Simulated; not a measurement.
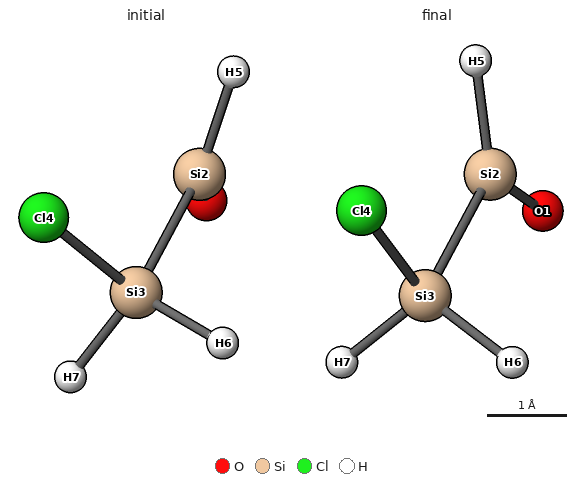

The structure of Si₂H₃OCl before (left) and after (right) a relaxation, at one scale.

Style: ball-and-stick. Shown from a free direction.

All numbers below come from an electronic-structure code, RKS PBE0-D4/def2-TZVP. Settings: force threshold 0.005 eV/Å; at most 200 steps.

**What changed between the two?**

Over 17 accepted moves (18 points after the start) the energy falls by 1.83 kcal/mol. The largest force component goes from 0.8 to 0.0021 eV/Å. The line search rejected the trial step at point 5 of the run, counted from 0. The forces were under the threshold at step 13 (counted from 0), but the run went on from there. The atom that moves furthest after the best rigid fit is H5 (0.66 Å). Largest moves by element: H 0.66 Å, O 0.62 Å, Cl 0.41 Å, Si 0.05 Å. Among the contacts that change: Si2–Si3 2.303 → 2.354 Å, Si2–H5 1.467 → 1.494 Å, Si3–Cl4 2.035 → 2.057 Å, Si3–H7 1.464 → 1.482 Å. Among the angles between lasting bonds that change: Si2–Si3–H7 114.6° → 110.2°, Cl4–Si3–H7 105.5° → 109.2°, H6–Si3–H7 107.3° → 110.4°. Among other motions, groups turn about Si2–Si3 by about 40°.

The PBE0-D4/def2-TZVP relaxation behind this (7 atoms in its input) needed 73 s of wall time on 2 threads of Arm Neoverse V2. The command was `dft run in.yaml --threads 2 --pin off --events-out ev --progress --plain --max-ram 4352MiB`. The host was shared with other jobs. The program was a development build.
